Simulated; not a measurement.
# Fe3N2: a trial structure relaxed, part 3 of 3

Aim: relax Fe3N2 from this start, anti-A-type sesquioxide type (P-3m1, No. 164), and see where it ends.

DFT PBE, scalar-relativistic, plane waves, PAW. Earlier steps stand in the parts before.

**4. The relaxation**

Input file input.yaml:

```yaml
crystal:
  lattice:
    - [2.9421186381, 0.0, 0.0]
    - [-1.471059319, 2.5479494815, 0.0]
    - [0.0, 0.0, 6.2386964492]
  atoms:
    - { symbol: Fe, position: [0.0, 0.0, 0.0], spin: 3.03 }
    - { symbol: Fe, position: [0.3333333333, 0.6666666667, 0.6695868393] }
    - { symbol: Fe, position: [0.6666666667, 0.3333333333, 0.3304131607] }
    - { symbol: "N", position: [0.3333333333, 0.6666666667, 0.225459254] }
    - { symbol: "N", position: [0.6666666667, 0.3333333333, 0.774540746] }
basis:
  ecutwfc: 420
kpoints:
  mp_grid: { grid: [12, 12, 6] }
hamiltonian:
  xc: pbe
scf:
  occupations: { method: gaussian, width: 0.1 }
output:
  forces: true
  stress: true
  eigenvalues: true
  populations: true
magnetization:
  spin_polarized: true
relax:
  adjacent_minimum: "off"
  f_tol: 0.01
  max_steps: 80
  cell: { stress_tol: 0.05 }
```

Launch:

```bash
> dft run input.yaml --threads 1 --pin off --max-ram 2560MiB --backend cpu --events-out ev --progress --plain --runs-dir out
```

Output:

```text
Warning: RAYON_NUM_THREADS=1 ignored (pool sized by the plan → 1); use --threads N
Engine: dft, x86_64-unknown-linux-gnu
Pseudopotentials: kind: paw
Pseudopotential: Fe, paw, valence charge 16, recommended cutoff 420 eV (normal), Fe.paw
Pseudopotential: N, paw, valence charge 5, recommended cutoff 420 eV (normal), N.paw
Functional definition: PBE
  parameter kappa = 0.804
  parameter beta = 0.06672455060314922
  exchange = pbe_x(kappa = kappa, mu = beta*pi^2/3)
  correlation = pbe_c(beta = beta)
Crystal: 5 atoms, lattice volume = 46.768 Å³
Basis set: ecut = 420 eV, 921 PW (Γ), exchange–correlation on 40×40×90 points (8 copies of the dense FFT grid, shifted against one another)
Bands: 37, of which v1, the nominal top of the filled ones, is band 29 counted from 1 (28 counted from 0)
Symmetry: 12 space group operations
Space group: P-3m1 (ITA 164), of the structure as read, at distance tolerance 3.6e-5 Å
Magnetic group: BNS 164.85 (UNI 1315), of the structure as read, at distance tolerance 3.6e-5 Å
k-points: 100 of 864
Non-local potential: Fe, projectors of the file, l = 0: 3, l = 1: 2, l = 2: 3, l = 3: 1
Non-local potential: N, projectors of the file, l = 0: 2, l = 1: 2, l = 2: 1
PAW form: soft (Blöchl's): semilocal exchange-correlation on the pseudo side does not see the compensation charge
PAW one-centre angular grid: Fe, 590 points (default); XC on 64 Gauss nodes
PAW one-centre angular grid: N, 110 points (default); XC on 64 Gauss nodes
Initial density: superposition of atomic densities (chi_scale 0.1, normalization cell, long waves kept (reshape's long-wave potential 0.15 eV rms))
Starting moments: Σ|m| = 3.03 μB on 1 of 5 sites
Initial wavefunctions: pseudopotential atomic-orbital guess
Functional: x = pbe(κ = 0.804, μ = 0.2195149727645171), c = pbe(β = 0.06672455060314922)
iter 1 solved again at ethr=2.63e-3 eV; its pass at ethr=3.10e-3 eV (dr2=1.53e0 eV) is discarded
SCF iter   1: F=—  HF=-14204.613736 eV  |F-HF|=—  |Δ(HF+E_count)|=         —  Δρ=4.92e-2 (↑4.92e-2 ↓4.30e-2)  dr2=1.53e0  dr2_m=3.53e-1  M=3.223 μB ∫|m|=3.332 μB  β_m=0.30  ethr=2.63e-3  ⟨swp⟩=1.0  Hψ=32161  notcnv=0
Mixer restart at iter 1: flushing history
preconditioner: auto → Kerker (q_TF=auto, 2.828 Å⁻¹)  [metal: Δε(μ)=0.004 eV  Ē_g=7.513 eV  σ=0.100 eV  W_gap=0.02  n_scr=22 (ndim 8)  ℏωp=31.7 eV  f_vac=0.000  D(μ)=4.03/eV (n_scr^D=48)]
spin=Collinear: Kerker preconditioning applied to the charge; magnetization (m = ρ↑ − ρ↓) channel mixes plain (no charge-response kernel on spin).
SCF iter   2: F=—  HF=-14205.413277 eV  |F-HF|=—  |Δ(HF+E_count)|=   8.00e-1  Δρ=3.10e-2 (↑3.10e-2 ↓2.79e-2)  dr2=9.44e-1  dr2_m=1.50e-1  M=3.175 μB ∫|m|=3.312 μB  β_m=0.46  ethr=2.63e-3  ⟨swp⟩=2.0  Hψ=8942  notcnv=0  defer=1
SCF iter   3: F=—  HF=-14207.347471 eV  |F-HF|=—  |Δ(HF+E_count)|=    1.93e0  Δρ=2.02e-2 (↑2.02e-2 ↓1.75e-2)  dr2=7.74e-1  dr2_m=3.27e-2  M=3.127 μB ∫|m|=3.294 μB  β_m=0.73  ethr=1.63e-3  ⟨swp⟩=2.2  Hψ=10420  notcnv=0  defer=10
SCF iter   4: F=—  HF=-14208.606182 eV  |F-HF|=—  |Δ(HF+E_count)|=    1.26e0  Δρ=1.35e-2 (↑1.35e-2 ↓1.10e-2)  dr2=4.63e-1  dr2_m=3.76e-3  M=3.060 μB ∫|m|=3.264 μB  β_m=0.70  ethr=1.33e-3  ⟨swp⟩=2.7  Hψ=12669  notcnv=0  defer=240
SCF iter   5: F=—  HF=-14208.562759 eV  |F-HF|=—  |Δ(HF+E_count)|=   4.34e-2  Δρ=7.82e-3 (↑4.29e-3 ↓7.82e-3)  dr2=3.76e-2  dr2_m=3.22e-3  M=3.031 μB ∫|m|=3.233 μB  β_m=0.79  ethr=7.98e-4  ⟨swp⟩=2.2  Hψ=10531  notcnv=0  defer=242
SCF iter   6: F=—  HF=-14208.589087 eV  |F-HF|=—  |Δ(HF+E_count)|=         —  Δρ=9.04e-3 (↑6.05e-3 ↓9.04e-3)  dr2=4.55e-2  dr2_m=1.23e-2  M=3.002 μB ∫|m|=3.188 μB  β_m=0.79  ethr=6.49e-5  ⟨swp⟩=2.0  Hψ=14846  notcnv=0  defer=246
Mixer restart at iter 6: flushing history
SCF iter   7: F=—  HF=-14208.599929 eV  |F-HF|=—  |Δ(HF+E_count)|=   1.08e-2  Δρ=6.07e-3 (↑6.07e-3 ↓5.12e-3)  dr2=2.53e-2  dr2_m=3.68e-3  M=2.982 μB ∫|m|=3.167 μB  β_m=0.70  ethr=6.49e-5  ⟨swp⟩=2.0  Hψ=14429  notcnv=0  defer=248
SCF iter   8: F=—  HF=-14208.591624 eV  |F-HF|=—  |Δ(HF+E_count)|=   8.30e-3  Δρ=3.31e-3 (↑1.74e-3 ↓3.31e-3)  dr2=1.04e-2  dr2_m=9.97e-4  M=2.997 μB ∫|m|=3.176 μB  β_m=0.72  ethr=4.36e-5  ⟨swp⟩=2.0  Hψ=14650  notcnv=0  defer=250
SCF iter   9: F=—  HF=-14208.591100 eV  |F-HF|=—  |Δ(HF+E_count)|=   5.24e-4  Δρ=1.46e-3 (↑1.46e-3 ↓1.08e-3)  dr2=1.39e-3  dr2_m=1.27e-4  M=3.001 μB ∫|m|=3.179 μB  β_m=0.59  ethr=1.79e-5  ⟨swp⟩=1.6  Hψ=9079  notcnv=0  defer=250
SCF iter  10: F=—  HF=-14208.590750 eV  |F-HF|=—  |Δ(HF+E_count)|=   3.50e-4  Δρ=3.52e-4 (↑3.52e-4 ↓2.96e-4)  dr2=8.00e-5  dr2_m=1.47e-5  M=3.000 μB ∫|m|=3.178 μB  β_m=0.75  ethr=2.40e-6  ⟨swp⟩=2.0  Hψ=12300  notcnv=0  defer=250
SCF iter  11: F=—  HF=-14208.590823 eV  |F-HF|=—  |Δ(HF+E_count)|=   7.30e-5  Δρ=3.31e-4 (↑2.62e-4 ↓3.31e-4)  dr2=1.13e-4  dr2_m=6.64e-6  M=3.003 μB ∫|m|=3.181 μB  β_m=0.75  ethr=1.38e-7  ⟨swp⟩=2.1  Hψ=8833  notcnv=0  defer=250
SCF iter  12: F=—  HF=-14208.590830 eV  |F-HF|=—  |Δ(HF+E_count)|=   6.17e-6  Δρ=9.19e-5 (↑9.19e-5 ↓9.11e-5)  dr2=4.77e-6  dr2_m=1.80e-6  M=3.004 μB ∫|m|=3.181 μB  β_m=0.85  ethr=1.38e-7  ⟨swp⟩=2.0  Hψ=9307  notcnv=0  defer=250
SCF iter  13: F=—  HF=-14208.590828 eV  |F-HF|=—  |Δ(HF+E_count)|=   1.06e-6  Δρ=4.21e-5 (↑1.37e-5 ↓4.21e-5)  dr2=1.71e-6  dr2_m=1.70e-7  M=3.004 μB ∫|m|=3.181 μB  β_m=0.91  ethr=8.22e-9  ⟨swp⟩=2.0  Hψ=13024  notcnv=0  defer=250
SCF iter  14: F=—  HF=-14208.590828 eV  |F-HF|=—  |Δ(HF+E_count)|=   9.54e-8  Δρ=1.72e-5 (↑6.21e-6 ↓1.72e-5)  dr2=3.05e-7  dr2_m=2.90e-8  M=3.004 μB ∫|m|=3.181 μB  β_m=0.94  ethr=2.94e-9  ⟨swp⟩=1.0  Hψ=7403  notcnv=0  defer=250
SCF iter  15: F=—  HF=-14208.590828 eV  |F-HF|=—  |Δ(HF+E_count)|=   1.92e-8  Δρ=5.05e-6 (↑2.78e-6 ↓5.05e-6)  dr2=2.85e-8  dr2_m=1.79e-9  M=3.004 μB ∫|m|=3.181 μB  β_m=0.97  ethr=5.26e-10  ⟨swp⟩=1.6  Hψ=7792  notcnv=0  defer=250
SCF iter  16: F=-14208.590828 eV  HF=-14208.590828 eV  |F-HF|=1.73e-9  |Δ(HF+E_count)|=   2.37e-9  Δρ=1.29e-6 (↑1.29e-6 ↓1.00e-6)  dr2=1.71e-9  dr2_m=4.47e-11  M=3.004 μB ∫|m|=3.181 μB  ethr=4.91e-11  ⟨swp⟩=6.6  Hψ=25157  notcnv=0
SCF 1 converged in 16 iterations: F = -14208.590828 eV  dr2 = 1.71e-9
relax step   1: F+E_penalty+E_count = -14208.59082833 eV  Δ(F+E_penalty+E_count) = +0.000e0 eV  max|allowed force component| = 1.039e-1 eV/Å  Δτ_max = 0.0000 Å  P = -0.119 GPa  Ω = 46.768 Å³  (16 SCF iters, dr2 threshold 1.00e-7 eV, accepted)
[... from here on, the SCF cycles and remarks between the steps are left out ...]
relax step   2: F+E_penalty+E_count = -14208.59194300 eV  Δ(F+E_penalty+E_count) = -1.115e-3 eV  max|allowed force component| = 9.324e-2 eV/Å  Δτ_max = 0.0038 Å  P = -0.058 GPa  Ω = 46.753 Å³  energy of the carried Pulay correction = +4.797e-5 eV  (11 SCF iters, dr2 threshold 5.00e-7 eV, accepted)
relax step   3: F+E_penalty+E_count = -14208.59333742 eV  Δ(F+E_penalty+E_count) = -1.394e-3 eV  max|allowed force component| = 7.304e-2 eV/Å  Δτ_max = 0.0264 Å  P = -1.015 GPa  Ω = 46.750 Å³  energy of the carried Pulay correction = +5.963e-5 eV  (11 SCF iters, dr2 threshold 5.00e-7 eV, accepted)
relax step   4: F+E_penalty+E_count = -14208.59379986 eV  Δ(F+E_penalty+E_count) = -4.624e-4 eV  max|allowed force component| = 2.796e-2 eV/Å  Δτ_max = 0.0010 Å  P = +1.899 GPa  Ω = 46.228 Å³  energy of the carried Pulay correction = +1.798e-3 eV  (12 SCF iters, dr2 threshold 5.00e-7 eV, rejected (line search))
relax step   5: F+E_penalty+E_count = -14208.59469871 eV  Δ(F+E_penalty+E_count) = -1.361e-3 eV  max|allowed force component| = 1.434e-2 eV/Å  Δτ_max = 0.0058 Å  P = -0.026 GPa  Ω = 46.669 Å³  energy of the carried Pulay correction = +3.260e-4 eV  (15 SCF iters, accepted)
relax step   6: F+E_penalty+E_count = -14208.59482507 eV  Δ(F+E_penalty+E_count) = -1.264e-4 eV  max|allowed force component| = 1.474e-3 eV/Å  Δτ_max = 0.0013 Å  P = -0.002 GPa  Ω = 46.640 Å³  energy of the carried Pulay correction = +4.229e-4 eV  (13 SCF iters, dr2 threshold 2.98e-8 eV, accepted)
relax step   7: F+E_penalty+E_count = -14208.59436073 eV  Δ(F+E_penalty+E_count) = +4.643e-4 eV  max|allowed force component| = 1.071e-3 eV/Å  Δτ_max = 0.0000 Å  P = -0.020 GPa  Ω = 46.640 Å³  stress off target by 2.43e-2 GPa  SCF on the basis re-selected at this cell (its energy is not comparable with the rows above)  (11 SCF iters)
basis re-selected at this cell: Δ(F+E_penalty+E_count) = +4.643e-4 eV, ΔP = -0.018 GPa vs the last step (what re-selecting the basis moved, of the pressure what is left beyond the Pulay correction that the steps carried, after the strain that the cell walked since its last selection, with what the two solves' SCF thresholds leave and, on support functions, any second-order correction that the steps lacked; it is no measure of the basis error at this ecutwfc). This SCF's stress stands 2.43e-2 GPa from its target on what of the cell is left free (relax.cell.stress_tol is 5.00e-2 GPa) and its largest allowed force component is 1.07e-3 eV/Å (relax.f_tol is 1.00e-2 eV/Å): within both
SCF converged after 11 iterations
Magnetization: 3.1840 μB (30.5920 up, 27.4080 down)
Absolute magnetization: 3.3110 μB (∫|ρ↑−ρ↓|, with the PAW one-centre terms)
Spin contamination: 0.2563 ħ² per cell (⟨S²⟩ above its minimum at these occupations)
Per-site moments (μB) at R_I (Å): [(2.7128064963847174, 0.9031294688916824), (0.14117892533606358, 0.752675367575717), (0.14117892533606358, 0.752675367575717), (0.040917422816184275, 0.752675367575717), (0.040917422816184386, 0.752675367575717)]
Free energy (F): -14208.594361 eV
Harris-Foulkes:  -14208.594361 eV  (|F-HF|=1.82e-12)
Internal energy: -14208.571684 eV  (E = F + TS)
E sigma→0 (E₀):  -14208.583022 eV
Entropy (-TS):   -0.022677 eV (-4.535 meV/atom)
Fermi energy:    17.530662 eV
--- Per-component energies (eV) ---
  E_band       = -649.567903
  E_kinetic    = 1315.378329
  E_local      = -7026.920567  (includes V_loc(G=0)·N_el)
  E_nonlocal   = 751.227946
  E_hartree    = 2925.801282
  E_xc         = -472.927386
  E_vxc        = -607.248060  (∫ρ·V_xc dr)
  E_paw        = -4353.014674  (= ΣΔE_a)
  E_vpaw       = -933.610729  (= ΣTr[D̂ρ^β])
  E_aug_tail   = 0.002641  (compensation charges beyond the density's cutoff)
  E_ewald      = -7348.119253
  E_smearing   = -0.022677  (= −TS)
  E_closure    = 0.000000  (closes the sum)
  Σ components = -14208.594361   (vs F -14208.594361, Δ=0.00e0)
--- Forces (eV/Å), atoms counted from 1 ---
  atom   1  Fe    -0.00000000     0.00000000     0.00000000
  atom   2  Fe     0.00000000     0.00000000     0.00107056
  atom   3  Fe    -0.00000000    -0.00000000    -0.00107056
  atom   4  N     -0.00000000    -0.00000000    -0.00076832
  atom   5  N      0.00000000     0.00000000     0.00076832
  max |Σ_I F_I| component: 1.39e-17 eV/Å
--- Stress (GPa, compression-positive) ---
       -0.024282       0.000000      -0.000000
        0.000000      -0.024282      -0.000000
       -0.000000       0.000000      -0.011164
  P = ⅓ Tr σ = -0.0199 GPa (-0.199 kbar)
--- Band table (eV; the first three rows and the last of 200) ---
  k-point 0 ↑: bands = ["-71.7147", "-69.9106", "-69.8963", "-37.9135", "-37.7024", "-37.7024", "-36.0745", "-36.0745", "-36.0558", "-36.0558", "-35.8783", "-35.7865", "-0.3677", "0.5312", "8.6375", "11.0797", "11.0797", "11.5374", "11.5374", "11.5423", "13.9763", "14.0089", "14.0089", "14.9905", "14.9905", "15.0712", "16.0587", "16.0587", "16.5111", "16.5111", "18.5617", "19.0171", "19.9571", "19.9571", "20.7056", "20.7056", "23.2766"]
[... 3 lines left out ...]
--- Relaxed structure (6 steps of the walk, 5 accepted, 1 SCFs on fresh bases) ---
  F+E_penalty+E_count = -14208.59436073 eV   max|allowed force component| = 1.071e-3 eV/Å   (the final SCF, on the basis selected at the relaxed cell)
  cell:  # Å, volume = 46.6401 Å³
    - [2.927604125056493, -2.8725003622520947e-11, -2.124794949424334e-19]
    - [-1.4638020625033694, 2.5353795445374, 4.2495898988491255e-19]
    - [-4.505579936333262e-19, 7.803893367470764e-19, 6.283532392354335]
  atoms:
    - { symbol: Fe, position: [1.2169357066762894e-35, -8.401229701037141e-35, 2.5025277974204507e-19] }
    - { symbol: Fe, position: [0.3333333333333333, 0.6666666666666665, 0.6691430910307307] }
    - { symbol: Fe, position: [0.6666666666666666, 0.3333333333333333, 0.33085690896926906] }
    - { symbol: N, position: [0.3333333333333333, 0.6666666666666665, 0.2214670641443937] }
    - { symbol: N, position: [0.6666666666666666, 0.3333333333333333, 0.7785329358556061] }
--- Löwdin populations: 5 sites ---
  site symbol       q [e]    m [muB]
     0     Fe     15.1534     2.7695
     1     Fe     15.5489     0.1483
     2     Fe     15.5489     0.1483
     3      N      5.6553     0.0717
     4      N      5.6553     0.0717
  spilling = 0.007555 (of n_electrons = 58.000000)
```

It took 2.8 min on 1 thread of Intel Xeon Platinum 8488C (Sapphire Rapids), shared host; peak memory 0.59 GiB.

Relaxation path:

```csv
step,energy from step 1 (eV/cell),largest force component (eV/Å),pressure (GPa),volume (Å³)
1,0.0000,0.1039,-0.12,46.77
2,-0.0011,0.0932,-0.06,46.75
3,-0.0025,0.0730,-1.01,46.75
4,-0.0030,0.0280,1.90,46.23
5,-0.0039,0.0143,-0.03,46.67
6,-0.0040,0.0015,0.00,46.64
7,-0.0035,0.0011,-0.02,46.64
```

Step 1 is the start. Step 7 repeats the geometry before it on a plane-wave basis chosen anew for that cell, so its energy need not be comparable with the rows above. Step 4 was tried and not accepted.

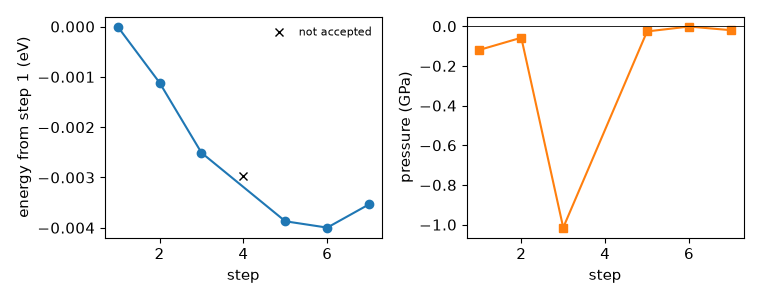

Energy and pressure along the relaxation.

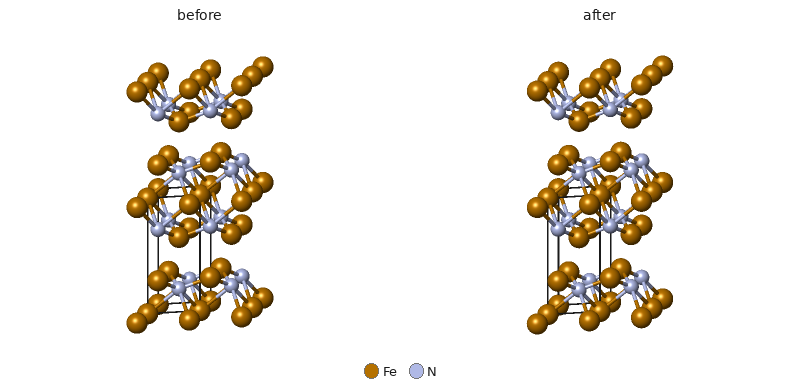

The structure before (left) and after (right) the relaxation, drawn at the same scale. The change is too small to see at this scale.

|  | before | after | change |
| --- | --- | --- | --- |
| a (Å) | 2.942 | 2.928 | -0.5 % |
| b (Å) | 2.942 | 2.928 | -0.5 % |
| c (Å) | 6.239 | 6.284 | +0.7 % |
| volume (Å³/atom) | 9.35 | 9.33 | -0.3 % |
| shortest distance (Å) | 1.820 | 1.825 | +0.2 % |
| space group (0.01 Å) | P-3m1 | P-3m1 | same |

Forces and stress were held to the start's 12 operations: a distortion of lower symmetry was not tested.

Site by site:

| atom | moment in the atom's sphere (μB) | Löwdin electrons |
| --- | --- | --- |
| Fe1 | 2.71 | 15.15 |
| Fe2 | 0.14 | 15.55 |
| Fe3 | 0.14 | 15.55 |
| N4 | 0.04 | 5.66 |
| N5 | 0.04 | 5.66 |

The Löwdin counts miss 0.44 of the 58 electrons, which the atomic orbitals do not span, so they are no charges.

**5. Results**

What follows sums up all 3 parts. Changes of volume or cell count from the first structure of part 1.

Formation energies count from the elements, computed with the same settings in runs not shown here.

```
                          quantity                                                                       value
                              cell  a = 2.928 Å, b = 2.928 Å, c = 6.284 Å, α = 90.00°, β = 90.00°, γ = 120.00°
                       space group                                                             P-3m1 (No. 164)
                            volume                                                                9.33 Å³/atom
                   gap on the mesh                                                                none (metal)
formation energy from the elements                                                              +0.180 eV/atom
                    largest moment                                                                     2.71 μB
```

The space group stayed P-3m1, and from the first guess the volume went from 9.14 to 9.33 Å³/atom. The formation energy of +0.18 eV/atom is positive, so the elements lie lower than this structure; another structure of the compound can lie lower.
